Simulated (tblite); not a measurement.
Geometry relaxation of C$_{2}$H$_{11}$NSi$_{2}$ (part 1 of 2)

- system: C$_{2}$H$_{11}$NSi$_{2}$, SMILES C[SiH](C)N[SiH3]
- method: GFN2-xTB geometry optimisation, gas phase (tblite 0.8.0)

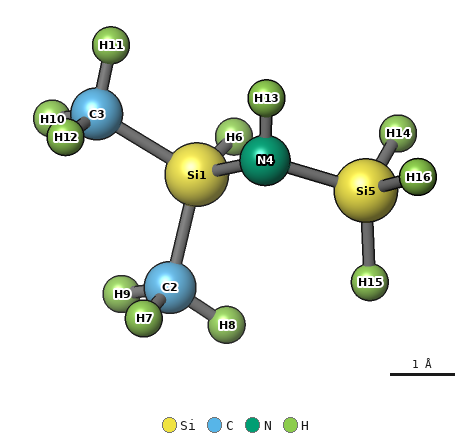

*The starting structure (ball-and-stick view, seen at a tilt; atoms are numbered from 1 in the order of the input).*

### Input
```
{"job": {"kind": "relax", "xc": "GFN2-xTB", "basis": "xTB"}, "charge": 0, "multiplicity": 1}
Si    -0.403773     0.258049    -0.156442
C     -1.197838    -1.406271    -0.197115
C     -1.510806     1.442999     0.763811
N      1.133185     0.259026     0.567169
Si     2.298123    -0.451916    -0.439361
H     -0.301878     0.788456    -1.535821
H     -1.270266    -1.846588     0.804270
H     -0.640194    -2.117528    -0.843571
H     -2.232380    -1.355949    -0.605392
H     -2.495494     1.511865     0.305429
H     -1.065015     2.459339     0.781700
H     -1.630009     1.135350     1.793542
H      1.420635     1.207645     0.753942
H      2.437650     0.382287    -1.671683
H      1.953826    -1.864581    -0.767533
H      3.574072    -0.415041     0.317405
```

The first line tells a small driver script what to run in tblite; the rest is the geometry in Å.

Hardware: 1 CPU thread, shared host.

Run as:
```bash
OMP_NUM_THREADS=1 python <driver script> task.json out
```

### Log
```
step      E/eV     max force
  0    -443.27134    2.209
  1    -443.41310    0.726
  2    -443.44674    0.509
  3    -443.46973    0.556
  4    -443.51175    0.516
  5    -443.54715    0.551
  6    -443.58046    0.510
  7    -443.59976    0.388
  8    -443.61257    0.314
  9    -443.62732    0.348
 10    -443.64196    0.396
 11    -443.65731    0.337
 12    -443.67013    0.273
 13    -443.67669    0.353
 14    -443.68032    0.347
 15    -443.68318    0.217
 16    -443.68755    0.145
 17    -443.68990    0.132
 18    -443.69294    0.115
 19    -443.69500    0.134
 20    -443.69768    0.117
 21    -443.70016    0.127
 22    -443.70201    0.080
 23    -443.70314    0.082
 24    -443.70406    0.071
 25    -443.70502    0.076
 26    -443.70597    0.087
 27    -443.70692    0.100
 28    -443.70785    0.102
 29    -443.70866    0.078
 30    -443.70919    0.051
 31    -443.70952    0.042
 32    -443.70979    0.050
 33    -443.71010    0.041
 34    -443.71043    0.042
 35    -443.71075    0.044
 36    -443.71111    0.050
 37    -443.71152    0.060
 38    -443.71190    0.058
 39    -443.71219    0.039
 40    -443.71243    0.041
 41    -443.71273    0.058
 42    -443.71315    0.080
 43    -443.71358    0.070
 44    -443.71386    0.042
 45    -443.71402    0.038
 46    -443.71420    0.042
 47    -443.71447    0.071
 48    -443.71481    0.075
 49    -443.71506    0.047
 50    -443.71519    0.025
 51    -443.71528    0.025
 52    -443.71540    0.043
 53    -443.71552    0.047
 54    -443.71561    0.032
 55    -443.71567    0.022
 56    -443.71574    0.026
 57    -443.71582    0.025
 58    -443.71588    0.022
 59    -443.71592    0.014
 60    -443.71595    0.017
 61    -443.71600    0.022
 62    -443.71607    0.030
 63    -443.71615    0.028
 64    -443.71624    0.023
 65    -443.71632    0.022
 66    -443.71642    0.032
 67    -443.71654    0.039
 68    -443.71664    0.029
 69    -443.71671    0.023
 70    -443.71677    0.023
 71    -443.71686    0.030
 72    -443.71699    0.041
 73    -443.71712    0.033
 74    -443.71720    0.023
 75    -443.71725    0.026
 76    -443.71731    0.031
 77    -443.71741    0.038
 78    -443.71775    0.046
 79    -443.71801    0.038
 80    -443.71825    0.038
 81    -443.71846    0.029
 82    -443.71869    0.041
 83    -443.71889    0.038
 84    -443.71900    0.020
 85    -443.71904    0.017
 86    -443.71907    0.022
 87    -443.71911    0.022
 88    -443.71919    0.027
 89    -443.71926    0.024
 90    -443.71929    0.017
 91    -443.71931    0.013
 92    -443.71932    0.013
 93    -443.71934    0.013
 94    -443.71935    0.012
 95    -443.71937    0.010
 96    -443.71938    0.012
 97    -443.71939    0.015
 98    -443.71940    0.017
 99    -443.71942    0.014
100    -443.71944    0.010
101    -443.71946    0.010
102    -443.71948    0.009
103    -443.71950    0.010
104    -443.71952    0.010
105    -443.71954    0.011
106    -443.71956    0.014
107    -443.71959    0.017
108    -443.71961    0.015
109    -443.71963    0.010
110    -443.71964    0.009
111    -443.71966    0.009
112    -443.71968    0.009
113    -443.71969    0.007
```

### Trajectory as extended XYZ (Å, eV, eV/Å), 30 frames, from step=0 to step=113
```
16
Properties=species:S:1:pos:R:3:forces:R:3 step=0 energy=-443.27134
Si   -0.4038    0.2580   -0.1564   -1.0870   0.8620  -0.9400
C    -1.1978   -1.4063   -0.1971   -0.7210  -1.6010  -0.4480
C    -1.5108    1.4430    0.7638   -0.0040   1.0580   0.3120
N     1.1332    0.2590    0.5672    0.2670   0.4410   0.6390
Si    2.2981   -0.4519   -0.4394    1.7970  -0.9140  -0.9030
H    -0.3019    0.7885   -1.5358   -0.0910  -0.0480  -0.0990
H    -1.2703   -1.8466    0.8043    0.0390   0.0560  -0.3220
H    -0.6402   -2.1175   -0.8436   -0.3840   0.4290   0.5050
H    -2.2324   -1.3559   -0.6054    0.7620   0.0100   0.3110
H    -2.4955    1.5119    0.3054    0.1790   0.0220   0.1150
H    -1.0650    2.4593    0.7817   -0.4080  -0.5810  -0.0150
H    -1.6300    1.1354    1.7935   -0.1380   0.0220   0.1420
H     1.4206    1.2076    0.7539    0.0020   0.0490   0.4970
H     2.4377    0.3823   -1.6717    0.0540  -0.4030   0.2380
H     1.9538   -1.8646   -0.7675    0.0390   0.5860   0.1310
H     3.5741   -0.4150    0.3174   -0.3040   0.0100  -0.1610
16
Properties=species:S:1:pos:R:3:forces:R:3 step=4 energy=-443.51175
Si   -0.4510    0.2871   -0.1949    0.3440  -0.0030   0.0700
C    -1.2152   -1.4446   -0.2039    0.1270   0.2660   0.0070
C    -1.5266    1.4790    0.7918    0.1140  -0.1350  -0.1150
N     1.1492    0.2651    0.5234   -0.1520   0.2480  -0.3910
Si    2.3823   -0.4770   -0.4649   -0.3430   0.2920   0.2510
H    -0.3180    0.7923   -1.5760   -0.1770  -0.0140  -0.0760
H    -1.2699   -1.8596    0.7929   -0.0060  -0.0840   0.1000
H    -0.6528   -2.1228   -0.8283    0.0450  -0.1170  -0.0560
H    -2.2178   -1.3695   -0.5978   -0.1970  -0.1290  -0.0550
H    -2.4963    1.5277    0.3197   -0.1940   0.1220   0.0850
H    -1.0891    2.4670    0.7875   -0.0690   0.1620   0.1130
H    -1.6468    1.1445    1.8129   -0.0700   0.0860   0.1060
H     1.4230    1.2027    0.8163   -0.0720  -0.4590   0.1370
H     2.4571    0.3381   -1.6671    0.2590  -0.0380  -0.3450
H     1.9553   -1.8272   -0.7611   -0.0220  -0.1970  -0.0360
H     3.5864   -0.4157    0.3198    0.4140  -0.0020   0.2050
16
Properties=species:S:1:pos:R:3:forces:R:3 step=8 energy=-443.61257
Si   -0.4672    0.3136   -0.2313   -0.2130  -0.0280  -0.0160
C    -1.2150   -1.4416   -0.2053   -0.0560  -0.0430  -0.0220
C    -1.5378    1.4964    0.8078   -0.0460   0.0390  -0.0640
N     1.1461    0.3054    0.4056    0.0070  -0.0480   0.1520
Si    2.4326   -0.4601   -0.4553    0.0410  -0.0350  -0.1870
H    -0.3764    0.7940   -1.6359   -0.1860  -0.0430   0.1420
H    -1.2687   -1.8810    0.7898    0.0450   0.1800  -0.0170
H    -0.6590   -2.1449   -0.8208    0.0380   0.1510  -0.0130
H    -2.2304   -1.4098   -0.5966    0.0480  -0.0070   0.0250
H    -2.5242    1.5674    0.3579    0.0000  -0.0260   0.0460
H    -1.1293    2.5046    0.8180    0.0280  -0.0900   0.0510
H    -1.6745    1.1749    1.8402    0.1040   0.0050  -0.1690
H     1.4142    1.1242    0.9241   -0.0400   0.0020   0.1300
H     2.5395    0.2719   -1.7246    0.2990  -0.0750  -0.0610
H     1.9593   -1.8116   -0.7549    0.1310  -0.0110   0.0840
H     3.6607   -0.4163    0.3518   -0.2000   0.0290  -0.0810
16
Properties=species:S:1:pos:R:3:forces:R:3 step=12 energy=-443.67013
Si   -0.5009    0.3207   -0.2406    0.1480   0.0570   0.0740
C    -1.2242   -1.4365   -0.2112    0.0190   0.0720   0.0380
C    -1.5522    1.5114    0.7950   -0.0330   0.0120   0.1420
N     1.1374    0.3228    0.3640    0.0640  -0.0170  -0.0660
Si    2.4457   -0.4431   -0.4861   -0.0640   0.0110  -0.0050
H    -0.4730    0.7844   -1.6350   -0.0520   0.0610  -0.1120
H    -1.2543   -1.8439    0.7928    0.0210  -0.0290   0.0770
H    -0.6456   -2.1171   -0.8249    0.0590   0.0120  -0.0130
H    -2.2384   -1.4392   -0.5934   -0.0780   0.0110  -0.0280
H    -2.5533    1.5874    0.3894   -0.0400   0.0210  -0.1040
H    -1.1399    2.5108    0.8470    0.0930   0.1020  -0.1730
H    -1.6605    1.1862    1.8200    0.0170  -0.2000   0.1860
H     1.3893    1.0526    1.0172   -0.0950  -0.1610  -0.1400
H     2.6852    0.2144   -1.7869    0.0430  -0.0570   0.1500
H     2.0015   -1.8180   -0.7288    0.0750   0.0300   0.0080
H     3.6530   -0.4058    0.3519   -0.1760   0.0730  -0.0340
16
Properties=species:S:1:pos:R:3:forces:R:3 step=16 energy=-443.68755
Si   -0.5019    0.3317   -0.2427   -0.1390  -0.0100  -0.0420
C    -1.2250   -1.4285   -0.2077   -0.0050  -0.0030   0.0140
C    -1.5558    1.5151    0.8091    0.0290  -0.0210  -0.0180
N     1.1355    0.3198    0.3447   -0.0560  -0.0120  -0.0530
Si    2.4427   -0.4430   -0.4928    0.0710  -0.0630  -0.0380
H    -0.4996    0.7908   -1.6452   -0.0210   0.0450  -0.0030
H    -1.2488   -1.8397    0.7986    0.0080   0.0240  -0.0250
H    -0.6384   -2.1057   -0.8226    0.0020   0.0530   0.0340
H    -2.2422   -1.4427   -0.5928    0.0490   0.0250   0.0330
H    -2.5554    1.5937    0.3880    0.0780  -0.0190   0.0520
H    -1.1349    2.5173    0.8323   -0.0100  -0.0700   0.0170
H    -1.6566    1.1679    1.8346    0.0120   0.0380  -0.0470
H     1.3766    1.0237    1.0220    0.0050  -0.0040  -0.0070
H     2.7215    0.1987   -1.7857    0.0010   0.0060   0.0410
H     2.0189   -1.8208   -0.7243    0.0240  -0.0540  -0.0230
H     3.6333   -0.3912    0.3547   -0.0480   0.0670   0.0640
16
Properties=species:S:1:pos:R:3:forces:R:3 step=20 energy=-443.69768
Si   -0.5281    0.3437   -0.2615    0.1110  -0.0270  -0.0270
C    -1.2271   -1.4177   -0.2017   -0.0030  -0.0240  -0.0150
C    -1.5530    1.5145    0.8182   -0.0100   0.0100  -0.0400
N     1.1207    0.3247    0.2951    0.0360  -0.0380  -0.0940
Si    2.4495   -0.4509   -0.5037   -0.0220  -0.0160   0.0530
H    -0.5512    0.8088   -1.6603   -0.0080   0.0370  -0.0100
H    -1.2394   -1.8273    0.8028    0.0000   0.0210   0.0520
H    -0.6272   -2.0811   -0.8134    0.0270  -0.0440  -0.0370
H    -2.2409   -1.4482   -0.5843   -0.0680  -0.0150  -0.0090
H    -2.5508    1.6012    0.4062   -0.1040  -0.0240   0.0080
H    -1.1336    2.5137    0.8299    0.0660   0.0300   0.0860
H    -1.6493    1.1632    1.8404    0.0420   0.0400   0.0070
H     1.3570    0.9651    1.0341   -0.0110   0.0210  -0.0290
H     2.7840    0.1735   -1.7902   -0.0550   0.0150   0.0100
H     2.0499   -1.8405   -0.7237    0.0350  -0.0100  -0.0240
H     3.6093   -0.3558    0.3825   -0.0360   0.0240   0.0670
16
Properties=species:S:1:pos:R:3:forces:R:3 step=24 energy=-443.70406
Si   -0.5292    0.3431   -0.2756   -0.0480   0.0240   0.0070
C    -1.2284   -1.4190   -0.2013   -0.0040   0.0040  -0.0230
C    -1.5496    1.5133    0.8154   -0.0030   0.0180   0.0200
N     1.1189    0.3205    0.2687   -0.0010   0.0310   0.0640
Si    2.4534   -0.4645   -0.4997    0.0290   0.0180  -0.0250
H    -0.5624    0.8275   -1.6676   -0.0090   0.0030  -0.0140
H    -1.2365   -1.8191    0.8096    0.0060   0.0320  -0.0360
H    -0.6218   -2.0796   -0.8126   -0.0540  -0.0450   0.0090
H    -2.2459   -1.4489   -0.5797    0.0160  -0.0500   0.0030
H    -2.5558    1.5963    0.4156    0.0230   0.0320   0.0250
H    -1.1206    2.5101    0.8411   -0.0150   0.0040  -0.0170
H    -1.6372    1.1681    1.8411    0.0360  -0.0380  -0.0100
H     1.3496    0.9537    1.0160   -0.0080   0.0120  -0.0270
H     2.7793    0.1754   -1.7798   -0.0070  -0.0120  -0.0180
H     2.0672   -1.8557   -0.7333    0.0480  -0.0100   0.0020
H     3.5888   -0.3340    0.4126   -0.0090  -0.0240   0.0410
16
Properties=species:S:1:pos:R:3:forces:R:3 step=28 energy=-443.70785
Si   -0.5394    0.3512   -0.2876    0.0080  -0.0340  -0.0330
C    -1.2312   -1.4168   -0.2082   -0.0050   0.0000  -0.0020
C    -1.5491    1.5190    0.8195    0.0440  -0.0330  -0.0110
N     1.1149    0.3245    0.2497   -0.0510  -0.0490  -0.0740
Si    2.4615   -0.4643   -0.5019   -0.0410   0.0150   0.0410
H    -0.5881    0.8402   -1.6790    0.0080  -0.0070   0.0150
H    -1.2304   -1.8016    0.8077    0.0070   0.0040   0.0090
H    -0.6301   -2.0895   -0.8113    0.0040  -0.0010  -0.0050
H    -2.2505   -1.4686   -0.5770   -0.0190   0.0160  -0.0110
H    -2.5602    1.6075    0.4336    0.0270   0.0190   0.0360
H    -1.1171    2.5144    0.8469   -0.0150   0.0010  -0.0070
H    -1.6177    1.1600    1.8420    0.0050  -0.0070  -0.0020
H     1.3386    0.9385    1.0128    0.0140   0.0590   0.0260
H     2.7968    0.1628   -1.7868   -0.0030  -0.0050   0.0230
H     2.1008   -1.8659   -0.7348    0.0360   0.0420   0.0190
H     3.5711   -0.3244    0.4447   -0.0190  -0.0200  -0.0240
16
Properties=species:S:1:pos:R:3:forces:R:3 step=32 energy=-443.70979
Si   -0.5416    0.3470   -0.2951   -0.0280   0.0030  -0.0060
C    -1.2337   -1.4188   -0.2125   -0.0140  -0.0140   0.0010
C    -1.5405    1.5152    0.8189   -0.0080   0.0060   0.0100
N     1.1071    0.3191    0.2495    0.0010   0.0200   0.0460
Si    2.4562   -0.4642   -0.4959    0.0150   0.0090  -0.0110
H    -0.5853    0.8455   -1.6796   -0.0060  -0.0020  -0.0460
H    -1.2283   -1.7937    0.8073   -0.0080  -0.0140  -0.0030
H    -0.6355   -2.0971   -0.8124    0.0030   0.0090  -0.0020
H    -2.2545   -1.4706   -0.5780   -0.0070   0.0110   0.0000
H    -2.5544    1.6106    0.4436   -0.0030  -0.0100   0.0110
H    -1.1128    2.5125    0.8459    0.0250  -0.0140   0.0020
H    -1.6046    1.1528    1.8404    0.0180   0.0000   0.0060
H     1.3371    0.9537    0.9963   -0.0300   0.0090  -0.0250
H     2.7843    0.1676   -1.7789    0.0220   0.0060  -0.0010
H     2.1183   -1.8666   -0.7349   -0.0090  -0.0170   0.0150
H     3.5579   -0.3258    0.4558    0.0270  -0.0020   0.0010
16
Properties=species:S:1:pos:R:3:forces:R:3 step=36 energy=-443.71111
Si   -0.5486    0.3455   -0.3048    0.0290   0.0120   0.0060
C    -1.2392   -1.4219   -0.2151    0.0140   0.0400  -0.0050
C    -1.5361    1.5133    0.8213    0.0040  -0.0100  -0.0110
N     1.0990    0.3170    0.2517    0.0060  -0.0230  -0.0430
Si    2.4551   -0.4605   -0.4922    0.0060  -0.0110   0.0190
H    -0.5900    0.8466   -1.6932   -0.0110  -0.0290   0.0320
H    -1.2293   -1.7929    0.8067   -0.0210  -0.0090  -0.0270
H    -0.6377   -2.0985   -0.8142   -0.0290   0.0040  -0.0010
H    -2.2611   -1.4701   -0.5790    0.0150  -0.0220   0.0070
H    -2.5532    1.6119    0.4565   -0.0080   0.0010   0.0130
H    -1.1029    2.5085    0.8462    0.0090  -0.0130   0.0040
H    -1.5899    1.1476    1.8425    0.0170   0.0040  -0.0060
H     1.3261    0.9669    0.9856   -0.0190   0.0150  -0.0130
H     2.7907    0.1692   -1.7757    0.0070   0.0000   0.0220
H     2.1296   -1.8686   -0.7276   -0.0210   0.0240   0.0130
H     3.5575   -0.3269    0.4618    0.0010   0.0160  -0.0090
16
Properties=species:S:1:pos:R:3:forces:R:3 step=40 energy=-443.71243
Si   -0.5514    0.3454   -0.3134   -0.0110  -0.0260   0.0110
C    -1.2429   -1.4188   -0.2187   -0.0180  -0.0360  -0.0070
C    -1.5304    1.5095    0.8222    0.0100   0.0060   0.0080
N     1.0929    0.3123    0.2480    0.0120   0.0300   0.0070
Si    2.4567   -0.4602   -0.4852    0.0110   0.0050   0.0000
H    -0.5964    0.8423   -1.7012   -0.0130  -0.0110   0.0080
H    -1.2351   -1.7940    0.8007    0.0030   0.0100   0.0140
H    -0.6458   -2.0987   -0.8170    0.0050  -0.0050  -0.0250
H    -2.2650   -1.4726   -0.5791   -0.0180   0.0100  -0.0200
H    -2.5526    1.6123    0.4725    0.0130   0.0080   0.0070
H    -1.0896    2.5010    0.8468   -0.0130   0.0180  -0.0090
H    -1.5702    1.1428    1.8435    0.0070  -0.0150   0.0020
H     1.3107    0.9833    0.9665    0.0210  -0.0100  -0.0220
H     2.7967    0.1727   -1.7656    0.0110  -0.0040   0.0060
H     2.1346   -1.8677   -0.7181   -0.0280   0.0000   0.0040
H     3.5575   -0.3224    0.4682    0.0080   0.0200   0.0140
16
Properties=species:S:1:pos:R:3:forces:R:3 step=44 energy=-443.71386
Si   -0.5572    0.3389   -0.3201   -0.0200   0.0060   0.0240
C    -1.2523   -1.4243   -0.2255    0.0000   0.0030  -0.0040
C    -1.5215    1.5075    0.8261   -0.0030   0.0010   0.0070
N     1.0897    0.3163    0.2363   -0.0040   0.0070   0.0020
Si    2.4638   -0.4574   -0.4759   -0.0040   0.0100  -0.0170
H    -0.6128    0.8308   -1.7076   -0.0070   0.0070  -0.0170
H    -1.2414   -1.7940    0.7964   -0.0030  -0.0220  -0.0220
H    -0.6555   -2.1013   -0.8282   -0.0110  -0.0140   0.0110
H    -2.2752   -1.4756   -0.5856    0.0030   0.0060   0.0000
H    -2.5492    1.6174    0.4950    0.0150  -0.0230  -0.0090
H    -1.0811    2.4999    0.8460    0.0070  -0.0120   0.0040
H    -1.5466    1.1345    1.8462    0.0070   0.0160  -0.0030
H     1.3005    0.9966    0.9468    0.0350   0.0210   0.0110
H     2.8153    0.1707   -1.7555    0.0130  -0.0070  -0.0030
H     2.1298   -1.8626   -0.7035   -0.0040  -0.0070   0.0050
H     3.5635   -0.3101    0.4793   -0.0240   0.0080   0.0120
16
Properties=species:S:1:pos:R:3:forces:R:3 step=48 energy=-443.71481
Si   -0.5629    0.3363   -0.3213    0.0540   0.0000  -0.0520
C    -1.2582   -1.4271   -0.2311    0.0090   0.0030   0.0040
C    -1.5149    1.5057    0.8301    0.0120  -0.0120  -0.0040
N     1.0862    0.3207    0.2319    0.0100   0.0070  -0.0020
Si    2.4636   -0.4547   -0.4733   -0.0160  -0.0130   0.0210
H    -0.6254    0.8267   -1.7128   -0.0040  -0.0060   0.0350
H    -1.2462   -1.7995    0.7889   -0.0140  -0.0220   0.0120
H    -0.6645   -2.1072   -0.8329   -0.0020   0.0000  -0.0130
H    -2.2816   -1.4749   -0.5899   -0.0010   0.0040  -0.0020
H    -2.5440    1.6130    0.5062   -0.0200   0.0010   0.0030
H    -1.0712    2.4959    0.8457   -0.0030   0.0140  -0.0030
H    -1.5275    1.1323    1.8490   -0.0130   0.0090   0.0340
H     1.3039    1.0116    0.9314   -0.0060   0.0040  -0.0140
H     2.8293    0.1692   -1.7497    0.0080  -0.0050  -0.0230
H     2.1289   -1.8621   -0.6936    0.0050   0.0180   0.0010
H     3.5543   -0.2986    0.4917   -0.0210  -0.0030   0.0030
16
Properties=species:S:1:pos:R:3:forces:R:3 step=52 energy=-443.71540
Si   -0.5598    0.3334   -0.3233   -0.0220  -0.0050   0.0370
C    -1.2601   -1.4296   -0.2335    0.0030  -0.0040   0.0030
C    -1.5101    1.5029    0.8325   -0.0070   0.0000   0.0060
N     1.0879    0.3253    0.2300    0.0040   0.0020  -0.0020
Si    2.4639   -0.4538   -0.4706    0.0150   0.0090  -0.0160
H    -0.6307    0.8223   -1.7119    0.0030   0.0100  -0.0100
H    -1.2524   -1.8081    0.7850   -0.0010   0.0010  -0.0040
H    -0.6707   -2.1109   -0.8386    0.0010   0.0060  -0.0050
H    -2.2840   -1.4721   -0.5932    0.0100   0.0110   0.0020
H    -2.5415    1.6094    0.5122    0.0110  -0.0050   0.0070
H    -1.0680    2.4948    0.8444   -0.0100  -0.0100  -0.0070
H    -1.5206    1.1343    1.8544   -0.0030   0.0070  -0.0100
H     1.3069    1.0238    0.9209   -0.0130   0.0140  -0.0040
H     2.8364    0.1669   -1.7484    0.0010  -0.0170  -0.0030
H     2.1234   -1.8585   -0.6878    0.0050  -0.0090  -0.0040
H     3.5491   -0.2930    0.4982    0.0010  -0.0100   0.0110
```
